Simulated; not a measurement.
## Single-point calculation, with input and output: La3LuO6

System: La3LuO6 (10 atoms in the cell).
Method: DFT PBE, scalar-relativistic, plane waves, PAW, no spin polarisation.

The structure was made by a generator, so it may or may not be a known phase.

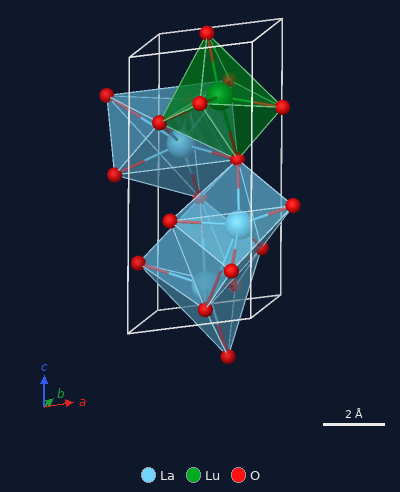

**Figure 1.** The input geometry (polyhedral view of the cell of the calculation, seen slightly off an axis; polyhedra are completed across the faces of the cell).

**Input**
```yaml
crystal:
  lattice:
    - [4.2509705821, -0.0031710969, 0.0296995315]
    - [0.0214794197, 4.4462047057, -0.0006249454]
    - [1.4480580267, 0.2578798032, 9.1871008547]
  atoms:
    - { symbol: La, position: [0.4425443884, 0.8063675094, 0.0812602765] }
    - { symbol: La, position: [0.2343869568, 0.7864114608, 0.6077175719] }
    - { symbol: La, position: [0.8347458109, 0.2782092123, 0.3235127468] }
    - { symbol: Lu, position: [0.6617619323, 0.3158277484, 0.7941406988] }
    - { symbol: O, position: [0.8991499752, 0.7614085883, 0.1964803697] }
    - { symbol: O, position: [0.1805942888, 0.2829192369, 0.729339183] }
    - { symbol: O, position: [0.3174679639, 0.0924934344, 0.3818391315] }
    - { symbol: O, position: [0.6204099743, 0.8173992883, 0.813701655] }
    - { symbol: O, position: [0.5564841994, 0.3065861445, 0.0302820957] }
    - { symbol: O, position: [0.75245453, 0.5523773764, 0.5417262714] }
basis:
  ecutwfc: 420
kpoints:
  mp_grid: { grid: [6, 6, 4] }
  band_path: { path: [VBM, CBM], npoints: 2 }
hamiltonian:
  xc: pbe
scf:
  occupations: { method: gaussian, width: 0.02 }
output:
  forces: false
  stress: false
  eigenvalues: true
checkpoint:
  read: start.run
  write: ck
  compress: false
  write_wavefunctions: false
  write_every: 100000
```

Run as:
```bash
dft run input.yaml --threads 4 --pin off --max-ram 8192MiB --backend cpu --events-out ev --progress --plain --runs-dir out
```

**Output**
```
Warning: checkpoint.read: basis.xc_grid differs: saved 2, current 1 (points along each axis for each point of the dense box; where the key is left out runs that use forces, runs that use the stress, dielectric runs by a finite field, finite-displacement phonons, runs of phonons.displacement_patterns under a GGA or a meta-GGA, phonons by method: dfpt, dielectric runs by the response, runs on support functions, runs on PAW files under a meta-GGA or a hybrid on one, runs at kind: all_electron or under a hybrid on a GGA, runs under a text's formulas of a gradient, and runs on PAW files that evaluate rPW86 or Becke's exchange or LYP's correlation can take a finer level, which can go by the root key accuracy; a number is taken as typed: the saved number, typed, holds this deck to the state's level, where the deck is accepted there); the SCF iterates at this deck's level from the saved density; a trajectory continued from that state goes on on another energy surface; basis.xc_grid: 2, typed and accepted, keeps it on the saved one
Engine: dft, x86_64-unknown-linux-gnu
Pseudopotentials: kind: paw
Pseudopotential: La, paw, valence charge 11, recommended cutoff 420 eV (normal), La.paw
Pseudopotential: Lu, paw, valence charge 25, recommended cutoff 420 eV (normal), Lu.paw
Pseudopotential: O, paw, valence charge 6, recommended cutoff 420 eV (normal), O.paw
Functional definition: PBE
  parameter kappa = 0.804
  parameter beta = 0.06672455060314922
  exchange = pbe_x(kappa = kappa, mu = beta*pi^2/3)
  correlation = pbe_c(beta = beta)
Crystal: 10 atoms, lattice volume = 173.453 Å³
Basis set: ecut = 420 eV, 3395 PW (Γ)
Bands: 57, of which v1, the nominal top of the filled ones, is band 47 counted from 1 (46 counted from 0)
Symmetry: 1 space group operations
Space group: P1 (ITA 1), of the structure as read, at distance tolerance 5.6e-5 Å
k-points: 76 of 144 (time reversal used)
Non-local potential: La, projectors of the file, l = 0: 3, l = 1: 2, l = 2: 2, l = 3: 3
Non-local potential: Lu, projectors of the file, l = 0: 3, l = 1: 2, l = 2: 2, l = 3: 3
Non-local potential: O, projectors of the file, l = 0: 2, l = 1: 2, l = 2: 1
PAW form: soft (Blöchl's): semilocal exchange-correlation on the pseudo side does not see the compensation charge
PAW one-centre angular grid: La, 590 points (default); XC on 64 Gauss nodes
PAW one-centre angular grid: Lu, 590 points (default); XC on 64 Gauss nodes
PAW one-centre angular grid: O, 110 points (default); XC on 64 Gauss nodes
Initial density: read from a saved state, or passed on in memory by an earlier SCF of this step, an earlier step, the calling program or the single point that the run made first
Initial wavefunctions: pseudopotential atomic-orbital guess
Functional: x = pbe(κ = 0.804, μ = 0.2195149727645171), c = pbe(β = 0.06672455060314922)
iter 1 solved again at ethr=1.93e-7 eV; its pass at ethr=3.10e-3 eV (dr2=1.82e-4 eV) is discarded
SCF iter   1: F=—  HF=-36905.754110 eV  |F-HF|=—  |Δ(HF+E_count)|=         —  Δρ=9.68e-6  dr2=7.93e-8  ethr=1.93e-7  ⟨swp⟩=4.8  Hψ=41141  notcnv=0
eigensolver tolerance schedule: the retry pair's looser diagonalisation over-reported the residual by 2287.73 of it (diagonalisation noise at 0.17 of the residual, at the tolerance the schedule requests for it); recorded, not acted on — ethr = c·dr2/N_el stays at c = 1.0e-1
preconditioner: auto → Resta (q_TF=auto, 2.463 Å⁻¹)  ε∞=5.6  [insulator: Δε(μ)=3.316 eV  Ē_g=12.185 eV  σ=0.020 eV  W_gap=1.00  n_scr=46 (ndim 8)  ℏωp=26.1 eV  f_vac=0.073  D(μ)=0.00/eV (n_scr^D=0)  ε∞_Penn≈5.6]
SCF iter   2: F=—  HF=-36905.754109 eV  |F-HF|=—  |Δ(HF+E_count)|=   9.53e-7  Δρ=6.23e-6  dr2=4.73e-8  ethr=8.44e-11  ⟨swp⟩=12.4  Hψ=25662  notcnv=0
SCF iter   3: F=-36905.754109 eV  HF=-36905.754109 eV  |F-HF|=1.18e-8  |Δ(HF+E_count)|=   6.32e-9  Δρ=3.59e-6  dr2=1.38e-8  ethr=5.03e-11  ⟨swp⟩=2.7  Hψ=15617  notcnv=0
SCF 1 converged in 3 iterations: F = -36905.754109 eV  dr2 = 1.38e-8
  greatest PAW one-centre occupation: 0.998 electrons in one spin orbital (limit 2), on the Lu atom at site 3 (counted from 0), in its partial waves of l = 0
NSCF: frozen V_eff on 112 k-points
NSCF: frozen V_eff on 112 k-points
NSCF: frozen V_eff on 112 k-points
NSCF: frozen V_eff on 112 k-points
NSCF: frozen V_eff on 112 k-points
NSCF: frozen V_eff on 45 k-points
NSCF: frozen V_eff on 24 k-points
NSCF: frozen V_eff on 28 k-points
NSCF: frozen V_eff on 20 k-points
NSCF: frozen V_eff on 21 k-points
NSCF: frozen V_eff on 8 k-points
NSCF: frozen V_eff on 14 k-points
NSCF: frozen V_eff on 6 k-points
NSCF: frozen V_eff on 8 k-points
NSCF: frozen V_eff on 8 k-points
NSCF: frozen V_eff on 14 k-points
NSCF: frozen V_eff on 6 k-points
NSCF: frozen V_eff on 6 k-points
NSCF: frozen V_eff on 7 k-points
NSCF: frozen V_eff on 3 k-points
SCF converged after 3 iterations
Free energy (F): -36905.754109 eV
Harris-Foulkes:  -36905.754109 eV  (|F-HF|=1.18e-8)
Internal energy: -36905.754109 eV  (E = F + TS)
E sigma→0 (E₀):  -36905.754109 eV
Fermi energy:    10.571803 eV
--- Per-component energies (eV) ---
  E_band       = -105.738182
  E_kinetic    = 2050.732837
  E_local      = -12224.339335  (includes V_loc(G=0)·N_el)
  E_nonlocal   = 1152.956279
  E_hartree    = 5121.049726
  E_xc         = -1085.146041
  E_vxc        = -1273.756196  (∫ρ·V_xc dr)
  E_paw        = -24572.803943  (= ΣΔE_a)
  E_vpaw       = -53.440956  (= ΣTr[D̂ρ^β])
  E_aug_tail   = 0.014527  (compensation charges beyond the density's cutoff)
  E_ewald      = -7348.218159
  E_smearing   = -0.000000  (= −TS)
  E_closure    = 0.000000  (closes the sum)
  Σ components = -36905.754109   (vs F -36905.754109, Δ=0.00e0)
--- Band table (eV; the first three rows and the last of 76) ---
  k-point 0: bands = ["-44.2374", "-21.1986", "-21.0886", "-20.8330", "-15.2041", "-15.0579", "-15.0482", "-7.7924", "-7.6377", "-7.3210", "-7.0213", "-6.9893", "-6.8851", "-5.1329", "-5.0738", "-4.8827", "-4.7837", "-4.5773", "-4.5020", "-4.1027", "-3.9271", "-3.6920", "6.2196", "6.3999", "6.4957", "6.7181", "6.7364", "6.7689", "6.8580", "6.8981", "7.0377", "7.0567", "7.1219", "7.1697", "7.3095", "7.3903", "7.4964", "7.5972", "7.6297", "7.7181", "7.9452", "8.1186", "8.2083", "8.3320", "8.5063", "8.6541", "8.8477", "12.2296", "12.8479", "13.1044", "13.3384", "13.4169", "13.5983", "13.6433", "13.6668", "13.7200", "13.7481"]
  k-point 1: bands = ["-44.2374", "-21.1983", "-21.0891", "-20.8328", "-15.2041", "-15.0579", "-15.0482", "-7.8119", "-7.5650", "-7.3344", "-7.1502", "-6.9782", "-6.8153", "-5.1309", "-5.0696", "-4.8837", "-4.7865", "-4.5635", "-4.4722", "-4.0999", "-3.9431", "-3.7186", "6.1633", "6.4207", "6.5711", "6.6790", "6.7400", "6.7739", "6.8730", "6.9058", "7.0060", "7.0600", "7.1376", "7.1594", "7.3121", "7.4167", "7.4851", "7.6056", "7.6473", "7.7678", "7.9558", "8.0877", "8.1904", "8.2899", "8.4780", "8.6088", "8.8670", "12.4241", "12.8590", "13.0935", "13.2779", "13.3940", "13.5846", "13.6353", "13.6624", "13.7063", "13.7710"]
  k-point 2: bands = ["-44.2374", "-21.1979", "-21.0896", "-20.8326", "-15.2041", "-15.0579", "-15.0482", "-7.8251", "-7.4321", "-7.3995", "-7.2556", "-6.9763", "-6.7745", "-5.1292", "-5.0657", "-4.8841", "-4.7892", "-4.5574", "-4.4302", "-4.0959", "-3.9651", "-3.7456", "6.1079", "6.5168", "6.5885", "6.6438", "6.7409", "6.7534", "6.8962", "6.9037", "6.9967", "7.0606", "7.1099", "7.1695", "7.3188", "7.4741", "7.5156", "7.5953", "7.6611", "7.7041", "8.0234", "8.0884", "8.1946", "8.2381", "8.4255", "8.5587", "8.8862", "12.7046", "12.8470", "13.0909", "13.1606", "13.3641", "13.5602", "13.6399", "13.6643", "13.6871", "13.7952"]
  k-point 75: bands = ["-44.2361", "-21.1276", "-21.0323", "-20.7899", "-15.2420", "-15.2333", "-15.1728", "-8.3697", "-8.3314", "-8.1224", "-7.7585", "-7.2482", "-6.7408", "-5.0893", "-5.0472", "-4.7426", "-4.3531", "-3.9548", "-3.4283", "-3.0102", "-2.8714", "-2.7428", "5.3631", "6.3020", "6.3376", "6.3920", "6.4290", "6.6537", "6.8153", "6.8885", "6.9490", "7.0476", "7.1110", "7.1259", "7.1521", "7.1954", "7.3534", "7.4008", "7.5894", "7.6986", "7.9365", "7.9737", "8.0229", "8.1987", "8.2741", "8.3875", "8.4639", "12.9359", "13.1042", "13.4635", "13.5155", "13.5777", "13.6242", "13.6726", "13.7079", "13.7566", "13.8128"]
```

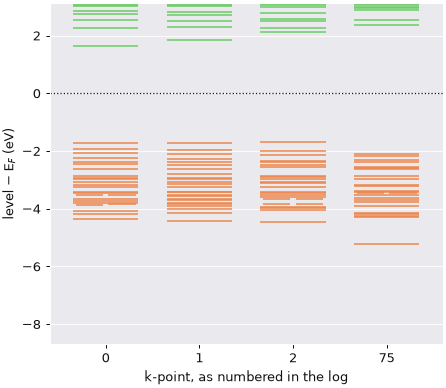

**Figure 2.** Kohn–Sham levels near the Fermi level (dotted) at the few k-points that the log prints; levels within 0.02 eV of each other stand side by side. Among these points the highest filled and lowest empty levels are 3.34 eV apart; the gap on the full mesh, 3.32 eV, has an edge at a point that isn't printed.

**Summary**

| quantity | value |
| --- | --- |
| outcome | converged |
| space group (tolerance 0.01 Å) | P1 (1) |
| electrons treated | 94 |
| free energy | −36905.7541 eV |
| Fermi energy | 10.572 eV |
| gap on the k-point mesh | 3.32 eV |
| gap on the band path | 3.31 eV |
| hardware | 4 threads of Intel Xeon @ 2.70GHz, 189 GiB of memory available, shared host |
| wall time | 1.9 min (CPU time 7.3 min) |
| peak memory | 0.97 GiB |
